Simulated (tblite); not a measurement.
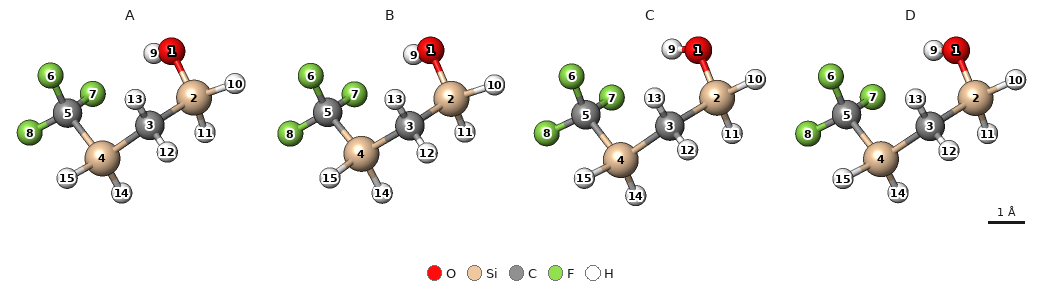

4 geometries from one relaxation of C2H7F3OSi2, in shuffled order. The picture is a ball-and-stick view, seen from a free direction.

Computed with GFN2-xTB geometry optimisation, gas phase (tblite 0.8.0). 

### Order the frames from highest to lowest energy.

B, A, D, C. They are steps 0, 5, 14, 45, at +12.7 kcal/mol, +2.76 kcal/mol, +0.58 kcal/mol relative to the last. The energy falls by 12.7 kcal/mol in 45 geometry steps. The largest move after the best rigid fit is that of H9, 0.27 Å. By element the largest moves are H 0.27 Å, O 0.22 Å, Si 0.19 Å, F 0.12 Å, C 0.10 Å. Among the contacts that change: Si4–C5 1.833 → 1.951 Å, Si2–C3 1.835 → 1.926 Å, O1–Si2 1.659 → 1.614 Å, Si2–H10 1.484 → 1.456 Å. Bond angles that change, for instance: Si2–C3–Si4 107.4° → 117.9°, C5–Si4–H14 112.8° → 103.0°, C3–Si4–H15 106.2° → 115.4°. Among other motions, groups turn about O1–Si2 by about 30°. Cost: 0.27 s on 1 thread of Arm Neoverse V2, with other jobs on the host.
